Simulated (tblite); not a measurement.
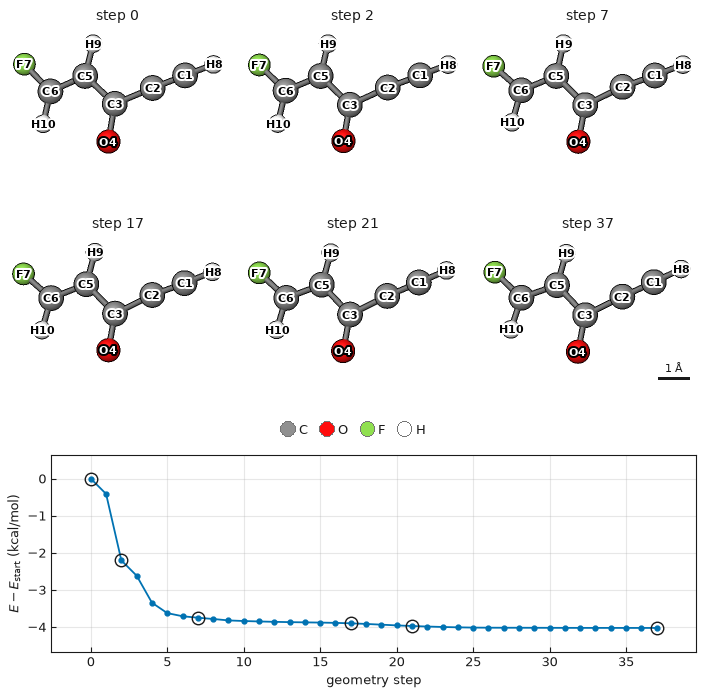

Frames of a relaxation of C$_{5}$H$_{3}$FO, marked on the history of the run. The picture is a ball-and-stick view, seen at a tilt.

All numbers below come from GFN2-xTB geometry optimisation, gas phase in tblite. 

What happens along the run?

Answer. The atom that moves furthest after the best rigid fit is H8 (0.15 Å). Largest moves by element: H 0.15 Å, C 0.11 Å, O 0.07 Å, F 0.02 Å. Near-neighbour distances that change, for instance: C3–O4 1.246 → 1.211 Å, C6–F7 1.354 → 1.329 Å, C1–C2 1.217 → 1.201 Å, C1–H8 1.063 → 1.051 Å. Bond angles that change, for instance: F7–C6–H10 121.9° → 113.1°, C2–C3–C5 119.9° → 112.9°, C5–C6–F7 116.2° → 122.6°. Over 37 geometry steps the energy falls by 4.02 kcal/mol. The run took 0.11 s on 1 thread of Arm Neoverse V2 (shared host). From step 0 to 2: C3 moves most (0.03 Å), energy −2.21 kcal/mol. From step 2 to 7: H10 moves most (0.05 Å), energy −1.54 kcal/mol. From step 7 to 17: H9 moves most (0.06 Å), energy −0.15 kcal/mol. From step 17 to 21: H8 moves most (0.06 Å), energy −0.07 kcal/mol. From step 21 to 37: H8 moves most (0.05 Å), energy −0.05 kcal/mol.

```tsv
step	E − E(0), kcal/mol
0	0.00
1	-0.41
2	-2.21
3	-2.62
4	-3.34
5	-3.62
6	-3.71
7	-3.75
8	-3.78
9	-3.82
10	-3.84
11	-3.85
13	-3.87
14	-3.87
16	-3.89
17	-3.90
19	-3.94
20	-3.96
21	-3.97
23	-4.00
24	-4.01
26	-4.02
27	-4.02
28	-4.02
30	-4.02
31	-4.02
33	-4.02
34	-4.02
36	-4.02
37	-4.02
```
